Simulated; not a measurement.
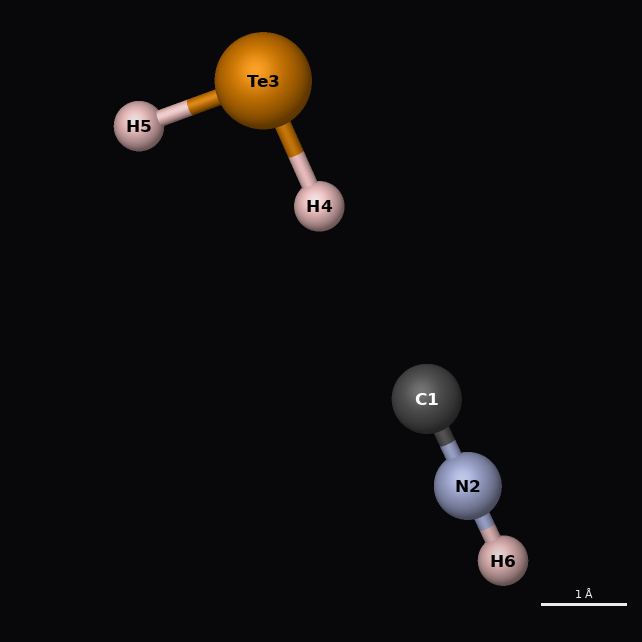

Atoms carry their numbers in the input. Computed geometry: PBE0-D4/def2-TZVP optimisation. No frequency run is at hand to confirm it as a minimum.

Q: Describe the coordination of atom 2.

A: N2 has 2 neighbours (C1 at 1.16, H6 at 1.00 Å); the arrangement is linear.

Q: Describe the coordination of atom 3.

A: Te3 has 2 neighbours (H4 at 1.66, H5 at 1.66 Å); the arrangement is bent.

Run time: the PBE0-D4/def2-TZVP run behind this (6 atoms in its input) took 1.7 min (wall time) on 2 threads of Arm Neoverse V1. The host was shared with other jobs. The program was a development build.
